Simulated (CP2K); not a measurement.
# 4-cyanopyridine: bond lengths and angles

4-cyanopyridine (C₆H₄N₂), its geometry optimised with PBE in CP2K. Hydrogen atoms carry no label.

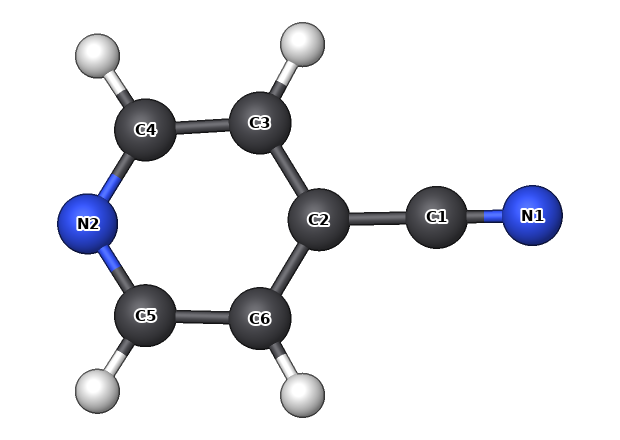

All atoms other than hydrogen lie in one plane, to within 0.01 Å. Among the bonds without hydrogen the shortest is an N–C bond with 1.167 Å, the longest a C–C bond with 1.434 Å.

```
 bond  length (Å)
N1–C1       1.167
C1–C2       1.434
C2–C3       1.405
C2–C6       1.405
C3–C4       1.396
C4–N2       1.346
N2–C5       1.345
C5–C6       1.397
```

| angle | degrees |
| --- | --- |
| N1–C1–C2 | 179.7 |
| C1–C2–C3 | 120.8 |
| C1–C2–C6 | 120.9 |
| C3–C2–C6 | 118.4 |
| C2–C3–C4 | 118.3 |
| C3–C4–N2 | 124.1 |
| C4–N2–C5 | 116.7 |
| N2–C5–C6 | 124.1 |
| C2–C6–C5 | 118.3 |

Cost of the run (CP2K, relaxation, PBE, C6H4N2, 12 atoms, basis TZV2P-MOLOPT): 4.6 min of wall time on 2 threads of Arm Neoverse V2, shared host.
